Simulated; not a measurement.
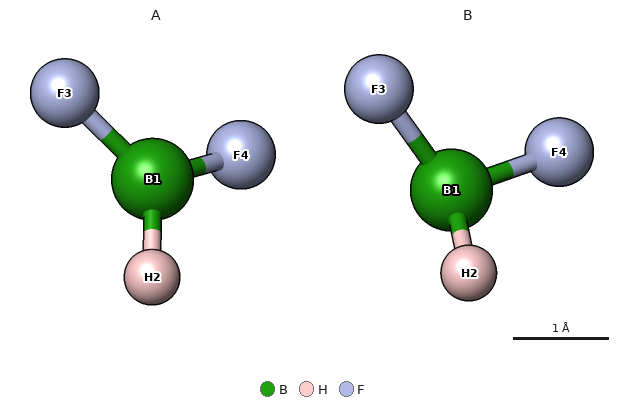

Two geometries of BHF2, drawn at one scale. One is the start of a relaxation, the other its converged end. The picture is a ball-and-stick view, seen at a tilt.

Level of theory: RKS PBE0-D4/def2-TZVP. Settings: force threshold 0.005 eV/Å; at most 200 steps.

Which one is relaxed?

Structure A is the relaxed one. It is one of the separated reactants of a reaction. The largest move after the best rigid fit is that of B1, 0.25 Å. By element the largest moves are B 0.25 Å, H 0.09 Å, F 0.08 Å. Some distances before and after: B1–F3 1.382 → 1.313 Å, B1–H2 1.216 → 1.191 Å. Bond angles that change, for instance: H2–B1–F3 114.6° → 121.0°, F3–B1–F4 112.9° → 118.1°. The energy falls by 81.9 kJ/mol in 7 geometry steps. The largest force component goes from 4.9 to 0.00057 eV/Å.

The PBE0-D4/def2-TZVP relaxation behind this (4 atoms in its input) took 4 s (wall time) on 4 threads of Arm Neoverse V1. The host was shared with other jobs. The program was a development build.
